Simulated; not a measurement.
# A vibronic line shape

A model of a colour centre with displaced harmonic modes; the modes are chosen for illustration and stand for no material. The left panel shows two vibrations and how strongly an electronic transition excites each, the right one the spectrum that follows, at 200 K and 600 K. The transition without any vibration lies at 3.611 eV (dashed).

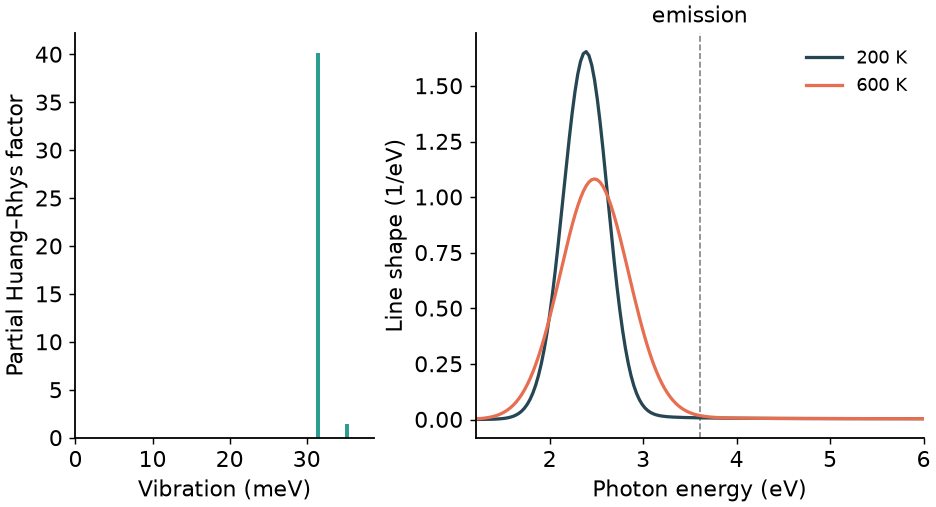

The Huang–Rhys factors add up to 41.60, the mean number of quanta that the transition leaves behind at low temperature. The mode at 31.4 meV carries the largest part of the relaxation energy, which is 1.31 eV in all. At absolute zero the zero-phonon line has a share exp(−41.60) = 8.6 × 10⁻¹⁹ of the line shape, before the factor of the photon energy that emission and absorption add, so the spectrum is all sideband. From 200 K to 600 K the emission's width at half height goes from 540 to 840 meV.

Unless a measurement is named, the values are calculated.

Run time: 0.94 s on 1 thread of Arm Neoverse N1, shared host (sum-sidebands (post-processing)).
